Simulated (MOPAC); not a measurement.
**C2H8BFSi (SMILES BC(C)(F)[SiH3]): PM6-D3H4**

What is the adiabatic ionisation energy of C2H8BFSi at PM6-D3H4? 

The results are computed with MOPAC 23.2.5.

7 further runs of the same task are left out: 1 that didn't finish, 6 set aside as unsound or not needed.

## (1) The structure to begin with

C2H8BFSi has 13 atoms, charge 0, and is taken as a singlet. As SMILES, `BC(C)(F)[SiH3]`. All atoms were displaced at random from a relaxed shape. The run starts from this shape.

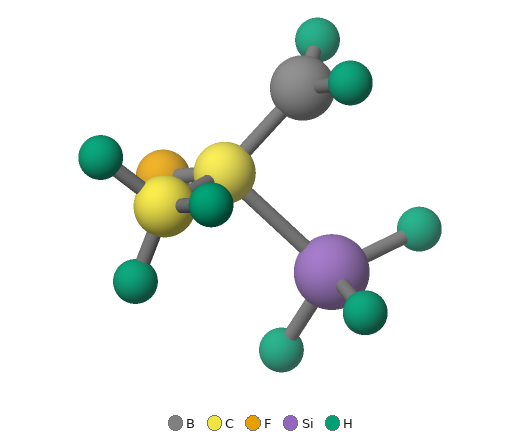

The structure, seen from a chosen angle (boron grey, carbon yellow, fluorine amber, silicon purple, hydrogen teal).

## (2) A structure relaxation at PM6-D3H4

c2h8bfsi.mop reads:

```
ef singlet gnorm=0.02 gradients bonds disp cycles=300 pm6-d3h4 threads=1 aux(precision=6)
C2H8BFSi charge 0

B     -1.096530 1     0.278537 1     1.143637 1
C     -0.354449 1    -0.504879 1     0.033651 1
C      0.912821 1    -1.273235 1     0.205860 1
F     -1.174246 1    -1.226641 1    -0.843185 1
Si     0.063775 1     1.196241 1    -0.901037 1
H     -0.379090 1     0.825014 1     1.911612 1
H     -2.244275 1     0.400235 1     1.139208 1
H      0.723135 1    -2.259316 1     0.636431 1
H      1.447330 1    -1.438905 1    -0.728548 1
H      1.599741 1    -0.728878 1     0.887969 1
H      1.392997 1     1.665816 1    -0.479031 1
H      0.055718 1     0.809470 1    -2.345952 1
H     -0.964905 1     2.272741 1    -0.646955 1
```

The run is started by

```sh
$ mopac c2h8bfsi.mop
```

c2h8bfsi.out:

```text
MOPAC v23.2.5
PM6-D3H4 CALCULATION RESULTS
[...]
 *  GNORM      - EXIT WHEN GRADIENT NORM DROPS BELOW 0.020
[...]
           Empirical Formula: C2 H8 B F Si  =    13 atoms
      MOLECULAR POINT GROUP   :   C1
[...]
 CYCLE:     1 TIME:   0.012 TIME LEFT:  2.00D  GRAD.:    77.578 HEAT: -26.69093
[...]
 CYCLE:    98 TIME:   0.000 TIME LEFT:  2.00D  GRAD.:     0.029 HEAT: -36.90623
[...]
     SCF FIELD WAS ACHIEVED
[...]
                              SUM =        -36.90623 KCAL/MOL = FINAL HEAT OF FORMATION
          TOTAL ENERGY            =       -952.58795 EV
          ELECTRONIC ENERGY       =      -3078.98201 EV
          CORE-CORE REPULSION     =       2126.39406 EV
          COSMO AREA              =        137.62 SQUARE ANGSTROMS
          COSMO VOLUME            =        134.43 CUBIC ANGSTROMS
          GRADIENT NORM           =          0.02853          =       0.00791 PER ATOM
          IONIZATION POTENTIAL    =         10.061031 EV
          HOMO LUMO ENERGIES (EV) =        -10.061 -0.265
          NO. OF FILLED LEVELS    =         15
          MOLECULAR WEIGHT        =         89.9791         POINT GROUP:  C1
[...]
                             CARTESIAN COORDINATES
   1    B       -1.005395656     0.026937950     1.330156208
   2    C       -0.357258985    -0.327692998    -0.060032753
   3    C        0.831470858    -1.241289308     0.247111508
   4    F       -1.277938576    -1.047796058    -0.795452420
   5   Si        0.132912372     1.223882961    -1.078293680
   6    H       -0.347645246     0.623206870     2.118387546
   7    H       -2.123704017    -0.300204623     1.553992657
   8    H        0.496865620    -2.121130443     0.849695219
   9    H        1.282109443    -1.635823664    -0.696962656
  10    H        1.617666172    -0.694725344     0.819255762
  11    H        1.170801755     1.961397456    -0.313173842
  12    H        0.675271365     0.808833037    -2.396521705
  13    H       -1.063414930     2.084269026    -1.261318318
[...]
              NET ATOMIC CHARGES AND DIPOLE CONTRIBUTIONS
  ATOM NO.   TYPE          CHARGE      No. of ELECS.   s-Pop       p-Pop       d-Pop
    1          B           0.005775        2.9942     1.16111     1.83312
    2          C          -0.141331        4.1413     1.15689     2.98444
    3          C          -0.468671        4.4687     1.08807     3.38060
    4          F          -0.198872        7.1989     1.97177     5.22710
    5         Si           0.242039        3.7580     1.22454     1.99554     0.53789
    6          H           0.038403        0.9616     0.96160
    7          H           0.048493        0.9515     0.95151
    8          H           0.161693        0.8383     0.83831
    9          H           0.166819        0.8332     0.83318
   10          H           0.162778        0.8372     0.83722
   11          H          -0.009980        1.0100     1.00998
   12          H          -0.001047        1.0010     1.00105
[...]
 DIPOLE           X         Y         Z       TOTAL
 POINT-CHG.     1.809     1.826     0.586     2.636
 HYBRID        -0.206    -1.159    -0.002     1.177
 SUM            1.603     0.667     0.585     1.832
[...]
 * JOB ENDED NORMALLY *
[...]
```

Wall time 0.38 s (1 thread of Arm Neoverse V2, shared host).

The path in brief:

```tsv
step	energy from the first frame kept (eV)	largest force (eV/Å)
0	0.0000	1.9876
4	-0.1757	1.4273
8	-0.3528	0.7262
12	-0.3912	0.1534
16	-0.4160	0.1417
20	-0.4237	0.0439
24	-0.4270	0.0555
28	-0.4317	0.0841
32	-0.4330	0.0410
36	-0.4337	0.0559
40	-0.4360	0.0518
44	-0.4377	0.0391
48	-0.4388	0.0257
52	-0.4417	0.0330
56	-0.4428	0.0147
60	-0.4429	0.0142
64	-0.4430	0.0043
68	-0.4430	0.0012
72	-0.4430	0.0029
76	-0.4430	0.0027
80	-0.4430	0.0019
84	-0.4430	0.0011
88	-0.4430	0.0005
92	-0.4430	0.0031
96	-0.4430	0.0016
97	-0.4430	0.0006
```

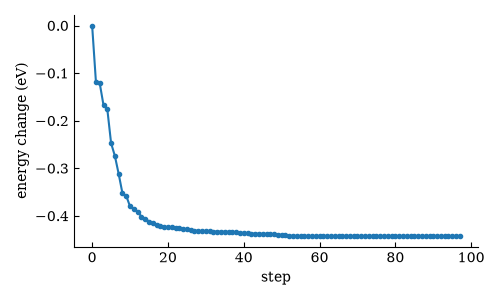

Energy along the run.

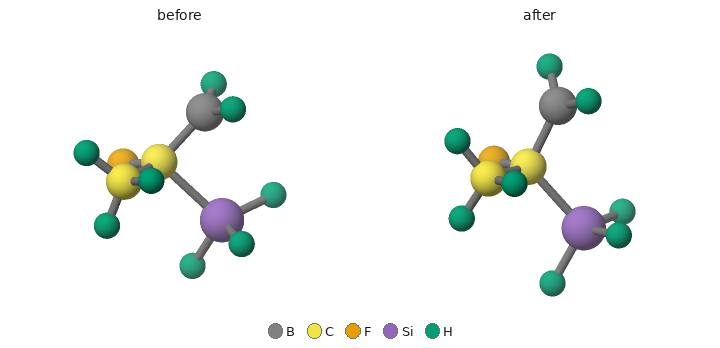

Before and after, at one scale.

After the run. Bond lengths: B1–C2 1.574 Å, C2–C3 1.530 Å, C2–F4 1.381 Å, C2–Si5 1.920 Å, B1–H6 1.187 Å, B1–H7 1.186 Å, C3–H8 1.118 Å, C3–H9 1.118 Å, C3–H10 1.115 Å, Si5–H11 1.485 Å, Si5–H12 1.485 Å, Si5–H13 1.485 Å. Some angles: B1–C2–C3 106.1°, B1–C2–F4 108.3°, B1–C2–Si5 113.0°, C3–C2–F4 108.3°, C3–C2–Si5 113.0°, F4–C2–Si5 108.0°, C2–B1–H6 118.1°, C2–B1–H7 119.5°, C2–C3–H8 110.2°, C2–C3–H9 110.7°.

## (3) The doublet cation: a structure relaxation at PM6-D3H4

calc.mop reads:

```
CHARGE=1 DOUBLET CYCLES=300 DISP UHF GNORM=0.05 PM6-D3H4 AUX(PRECISION=9) THREADS=1
job C2H8BFSi

B     -1.005396 1     0.026938 1     1.330156 1
C     -0.357259 1    -0.327693 1    -0.060033 1
C      0.831471 1    -1.241289 1     0.247112 1
F     -1.277939 1    -1.047796 1    -0.795452 1
Si     0.132912 1     1.223883 1    -1.078294 1
H     -0.347645 1     0.623207 1     2.118388 1
H     -2.123704 1    -0.300205 1     1.553993 1
H      0.496866 1    -2.121130 1     0.849695 1
H      1.282109 1    -1.635824 1    -0.696963 1
H      1.617666 1    -0.694725 1     0.819256 1
H      1.170802 1     1.961397 1    -0.313174 1
H      0.675271 1     0.808833 1    -2.396522 1
H     -1.063415 1     2.084269 1    -1.261318 1
```

The run is started by

```sh
$ mopac calc.mop
```

calc.out (excerpt; [...] marks lines left out):

```text
MOPAC v23.2.5
PM6-D3H4 CALCULATION RESULTS
[...]
 *  GNORM      - EXIT WHEN GRADIENT NORM DROPS BELOW 0.050
[...]
           Empirical Formula: C2 H8 B F Si  =    13 atoms
      MOLECULAR POINT GROUP   :   C1
[...]
 CYCLE:     1 TIME:   0.008 TIME LEFT:  2.00D  GRAD.:   147.945 HEAT:  183.0253
[...]
 CYCLE:    81 TIME:   0.004 TIME LEFT:  2.00D  GRAD.:     0.046 HEAT:  168.3460
[...]
     SCF FIELD WAS ACHIEVED
[...]
                              SUM =        168.34597 KCAL/MOL = FINAL HEAT OF FORMATION
          TOTAL ENERGY            =       -943.67263 EV
          ELECTRONIC ENERGY       =      -3066.71886 EV
          CORE-CORE REPULSION     =       2123.04622 EV
          COSMO AREA              =        138.89 SQUARE ANGSTROMS
          COSMO VOLUME            =        136.58 CUBIC ANGSTROMS
          GRADIENT NORM           =          0.04620          =       0.01281 PER ATOM
          IONIZATION POTENTIAL    =         14.973540 EV
          ALPHA SOMO LUMO (EV)    =        -14.974 -5.114
          BETA  SOMO LUMO (EV)    =        -16.067 -7.512
          NO. OF ALPHA ELECTRONS  =         15
          NO. OF BETA  ELECTRONS  =         14
          MOLECULAR WEIGHT        =         89.9791         POINT GROUP:  C1
[...]
                             CARTESIAN COORDINATES
[...]
              NET ATOMIC CHARGES AND DIPOLE CONTRIBUTIONS
  ATOM NO.   TYPE          CHARGE      No. of ELECS.   s-Pop       p-Pop       d-Pop
    1          B           0.282885        2.7171     1.15127     1.56585
    2          C          -0.084513        4.0845     1.23082     2.85369
    3          C          -0.555943        4.5559     1.09652     3.45942
    4          F          -0.087272        7.0873     1.96926     5.11801
    5         Si           0.681830        3.3182     1.21690     1.66243     0.43884
    6          H           0.051023        0.9490     0.94898
    7          H           0.077831        0.9222     0.92217
    8          H           0.238909        0.7611     0.76109
    9          H           0.230162        0.7698     0.76984
   10          H           0.205051        0.7949     0.79495
   11          H          -0.017597        1.0176     1.01760
   12          H          -0.006165        1.0062     1.00617
[...]
                    (S**2)  =    0.753651
[...]
 * JOB ENDED NORMALLY *
[...]
```

Wall time 0.42 s (1 thread of Arm Neoverse V2, shared host).

Step by step:

```tsv
step	energy from the first frame kept (eV)	largest force (eV/Å)
0	0.0000	4.2405
4	-0.4400	1.7592
8	-0.5395	0.5755
12	-0.5860	0.1637
16	-0.6006	0.1168
20	-0.6146	0.1092
24	-0.6195	0.0656
28	-0.6267	0.0703
32	-0.6321	0.0565
36	-0.6342	0.0262
40	-0.6351	0.0331
44	-0.6358	0.0278
48	-0.6363	0.0166
52	-0.6365	0.0056
56	-0.6365	0.0035
60	-0.6365	0.0055
64	-0.6365	0.0044
68	-0.6365	0.0114
72	-0.6365	0.0042
76	-0.6366	0.0015
80	-0.6366	0.0010
```

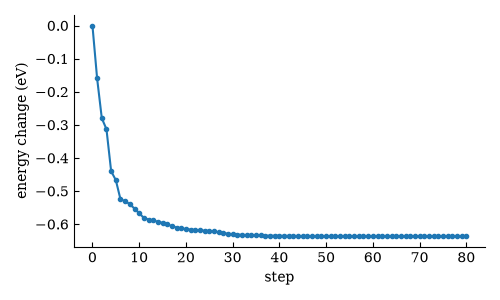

Energy along the run.

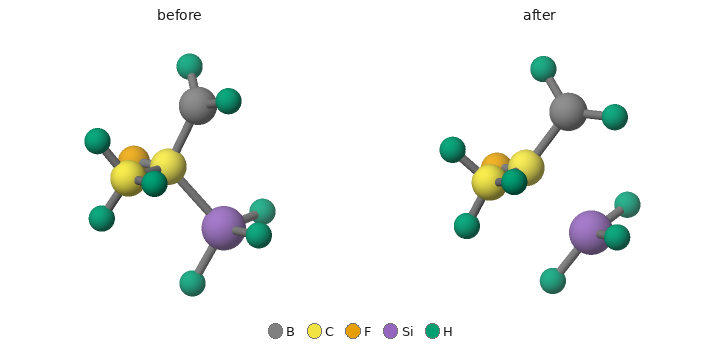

Before and after, at one scale.

After the run. Bond lengths: B1–C2 1.619 Å, C2–C3 1.476 Å, C2–F4 1.335 Å, C2–Si5 2.121 Å, B1–H6 1.183 Å, B1–H7 1.190 Å, C3–H8 1.137 Å, C3–H9 1.132 Å, C3–H10 1.120 Å, Si5–H11 1.474 Å, Si5–H12 1.475 Å, Si5–H13 1.475 Å. Some angles: B1–C2–C3 114.2°, B1–C2–F4 115.3°, B1–C2–Si5 98.9°, C3–C2–F4 113.4°, C3–C2–Si5 110.2°, F4–C2–Si5 103.1°, C2–B1–H6 120.7°, C2–B1–H7 109.0°, C2–C3–H8 109.7°, C2–C3–H9 113.1°.

## (4) Outcome

At PM6-D3H4:

| quantity | value |
| --- | --- |
| run 1, PM6-D3H4: total energy at the end | -35.00696 Eh |
| run 1, PM6-D3H4: dipole moment | 1.83 D |
| run 1, PM6-D3H4: HOMO energy | -10.06 eV |
| run 1, PM6-D3H4: LUMO energy | -0.27 eV |
| run 1, PM6-D3H4: HOMO–LUMO gap | 9.80 eV |
| run 1, PM6-D3H4: dispersion energy | -5.72 kJ/mol |
| run 1, PM6-D3H4: heat of formation | -36.9 kcal/mol |
| doublet cation: total energy at the end | -34.67933 Eh |
| doublet cation: HOMO energy (over α and β) | -14.97 eV |
| doublet cation: LUMO energy (over α and β) | -7.51 eV |
| doublet cation: dispersion energy | -6.18 kJ/mol |
| doublet cation: heat of formation | 168.3 kcal/mol |
| doublet cation: ⟨S²⟩ | 0.754 |
| adiabatic ionisation energy (to the doublet cation, no zero-point term) | 8.901 eV |

**Reading.** The adiabatic ionisation energy (to the doublet cation, no zero-point term) is 8.90 eV (859 kJ/mol). The optimisation (run 1, PM6-D3H4) took 97 steps and changed the energy by -0.443 eV. The optimisation (doublet cation) took 80 steps and changed the energy by -0.637 eV.
